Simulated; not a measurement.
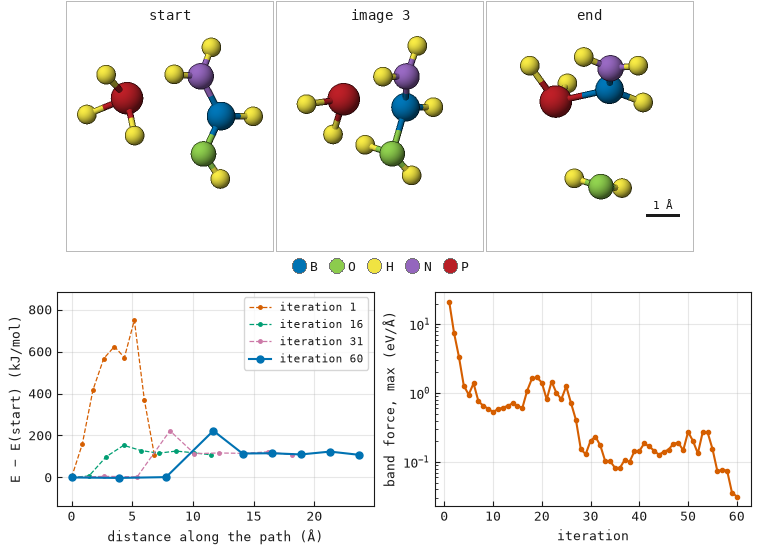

A nudged-elastic-band calculation for BPNH$_{7}$O, made up at the start of BNH₄O and PH3. Images are numbered from 0 (start) to 8 (end). The plot follows the band through its iterations. Style: ball-and-stick. Shown at a tilt.

Theory: RKS PBE0-D4/6-31G*. Settings: 7 movable images; climbing image; force threshold 0.03 eV/Å; iteration limit 60; starting path through a guess of the saddle point.

How did the profile develop, and is the result final?

The result isn't final. The band hadn't converged when the run stopped after 60 iterations. The largest component of the band force went from 21 to 0.032 eV/Å. The barrier read from it is provisional, though the highest image hardly moved in the last two iterations. The first iteration put the highest image at 749.6 kJ/mol. The highest point, image 3, lies 222.4 kJ/mol above the start and 114.7 kJ/mol above the end; the end is at +107.7 kJ/mol relative to the start. Image 1 lies below both ends, at −2.4 kJ/mol, which may mean an intermediate minimum or an end that is no minimum.

Limits of the set-up: the start holds two separate molecules, 2.9 Å apart at their closest, whose relative position is a soft coordinate.

Run time: the PBE0-D4/6-31G* path search behind this (11 atoms in its input) lasted 23 min of wall time on one thread of Arm Neoverse V1, with a peak memory of 0.17 GiB. Command: `dft run input.yaml --threads 1 --pin off --max-ram 2048MiB --backend cpu --events-out ev --progress --plain --runs-dir out`. The host was shared, and the program was a development build.
